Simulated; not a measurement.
# BP and BAs: how the bands change down the column

BP and BAs in single layers of one structure, both from a PBEsol calculation by the program. They differ in one element alone, P and As, which stand in one column of the periodic table. Each panel has its zero at its own valence-band top.

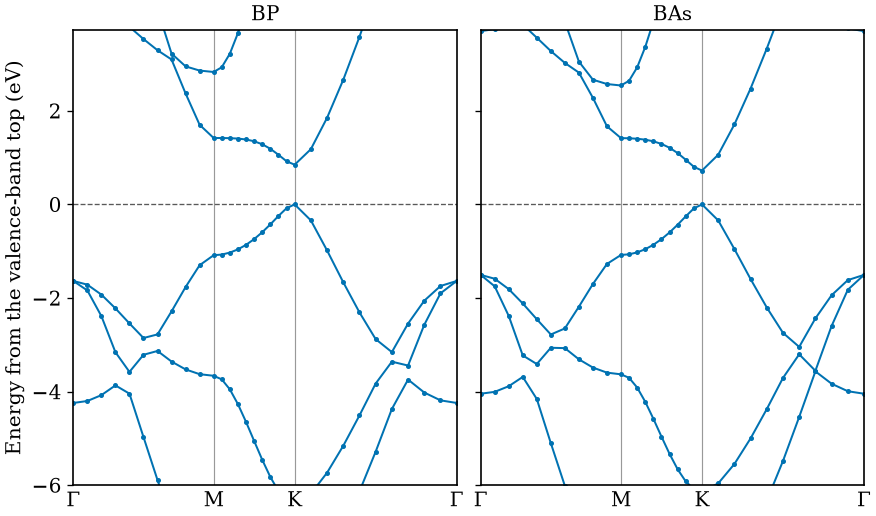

| compound | a (Å) | gap on the path (eV) | kind | valence top | conduction bottom |
| --- | --- | --- | --- | --- | --- |
| BP | 3.20 | 0.85 | direct | K | K |
| BAs | 3.36 | 0.72 | direct | K | K |

From BP to BAs the gap falls, from 0.85 to 0.72 eV. Both gaps are direct on this path. Spin–orbit coupling is left out, which matters most for the heaviest of them.

Run times and hardware (SCF and bands, PBEsol, 2 atoms, cutoff 420 eV), on shared hosts:

| formula | k-mesh | hardware | wall time |
| --- | --- | --- | --- |
| BP | 9×9×1 | 4 threads of Intel Xeon Platinum 8488C (Sapphire Rapids) | 1.3 s |
| BAs | 6×6×1 | 4 threads of Arm Neoverse V1 | 2.4 s |
